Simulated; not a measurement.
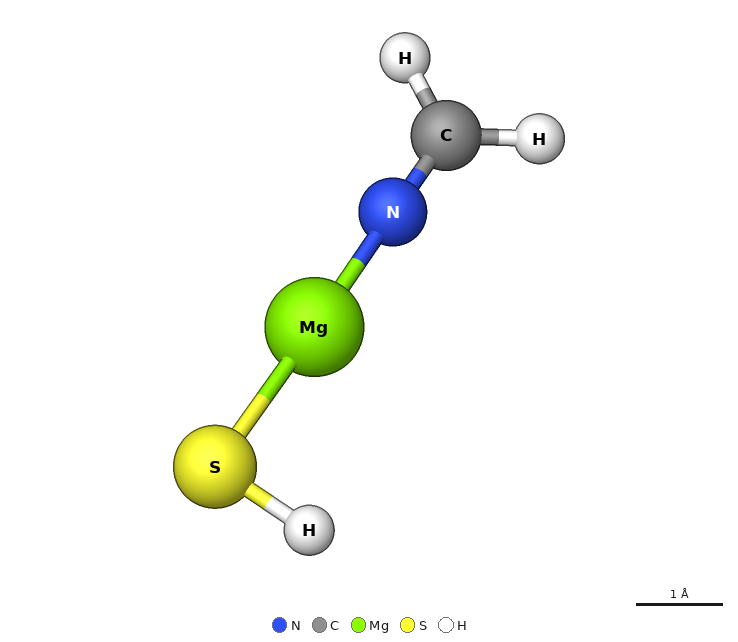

Ball-and-stick drawing of a structure. Every bond is drawn as one stick, whatever its order.

The geometry was computed by an optimisation with PBE0-D4/def2-TZVP. No frequency run is at hand to confirm it as a minimum.

**Count the atoms of each element.**

CH₃MgNS, 7 atoms: 1 carbon, 3 hydrogen, 1 magnesium, 1 nitrogen and 1 sulfur.

**Count the bonded pairs by element.**

2 C–H, 1 C–N, 1 Mg–S, 1 Mg–N, 1 S–H. Sticks follow a distance rule.

Run time: the PBE0-D4/def2-TZVP run behind this (7 atoms in its input) took 21 s on 2 threads of Intel Xeon Platinum 8375C. The host was shared with other jobs. The program was a development build.
